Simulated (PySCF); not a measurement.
# C7H11N3 (SMILES C=Cn1nnc(C)c1CC): what the fields show

Input file:

```
{"job": {"kind": "nmr", "xc": "PBE0", "basis": "pcSseg-1"}, "charge": 0, "multiplicity": 1}
C      3.162431    -1.245640    -0.372811
C      1.844503    -1.143541    -0.437246
N      1.176602     0.056044    -0.227619
N      1.834884     1.196944     0.012327
N      0.990324     2.138617     0.157313
C     -0.265159     1.653323     0.019320
C     -1.465296     2.518763     0.140823
C     -0.169274     0.297734    -0.235354
C     -1.217963    -0.733018    -0.450618
C     -1.490599    -1.539765     0.821937
H      3.765562    -0.384605    -0.146826
H      3.657577    -2.183097    -0.543624
H      1.199172    -1.981003    -0.659141
H     -1.148836     3.557509     0.160865
H     -2.004948     2.298334     1.061489
H     -2.141085     2.361692    -0.698733
H     -0.919773    -1.407496    -1.258056
H     -2.134791    -0.227112    -0.759593
H     -0.592579    -2.055341     1.156900
H     -2.265789    -2.279768     0.637003
H     -1.823883    -0.881630     1.621171
```

Run with:

```sh
OMP_NUM_THREADS=1 python probes_run.py task.json out
```

Geometry: GFN2-xTB.

Method: PBE0/pcSseg-1, SCF density, gas phase, non-relativistic (PySCF).

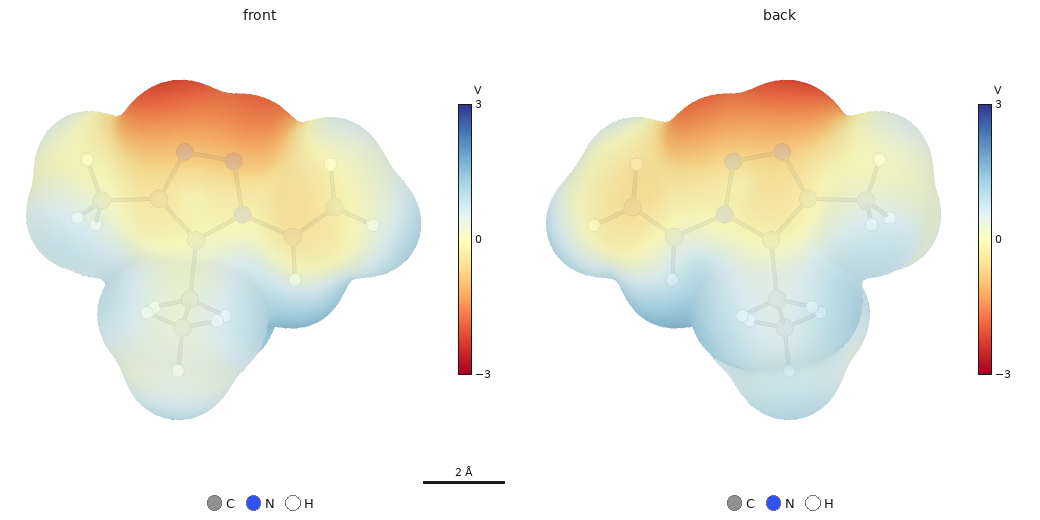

Figure 1. The molecular electrostatic potential painted on the density surface at 0.002 e/bohr³, seen from the front and from behind; the colour scale runs from red (negative) to blue (positive).

Question: Describe the electrostatic potential map.

Answer: The most negative region (about −2.1 V) lies over N5, the most positive (about +1.5 V) over H13. N5 is a likely acceptor of a hydrogen bond.

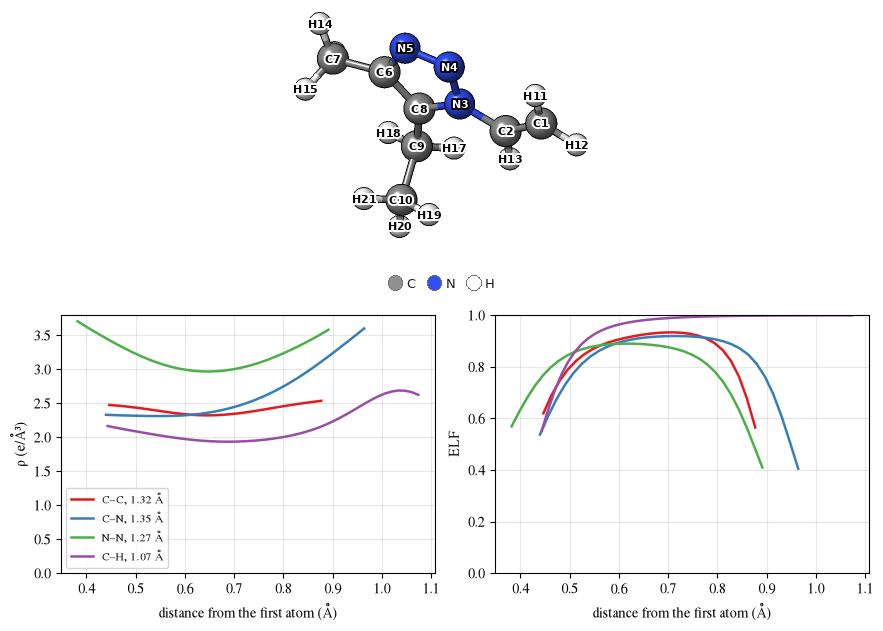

Figure 2. Electron density and electron localisation function along straight lines between neighbouring atoms. The curves leave out the atomic cores. The structure is drawn too.

Question: What can be read from the curves?

Answer: C–C (1.32 Å): the density is about 2.3 e/Å³ at the midpoint; the ELF peaks at about 0.95 between the atoms (a short, multiple covalent bond).
C–N (1.35 Å): ρ is about 2.4 e/Å³ halfway; the ELF peaks at about 0.90 between the atoms (localised, covalent bonding).
N–N (1.27 Å): the density is about 3 e/Å³ at the midpoint; the ELF peaks at about 0.90 between the atoms: a covalent bond.
C–H (1.07 Å): ρ is about 2 e/Å³ halfway; the ELF climbs to about 1 towards the hydrogen, as it does in any bond to H: a covalent bond by its length.

Cost: the PBE0/pcSseg-1 NMR shielding run behind this (21 atoms in its input) took 65 s (wall time) on one thread of Arm Neoverse V1, with a peak memory of 0.94 GiB. The host was shared with other jobs.
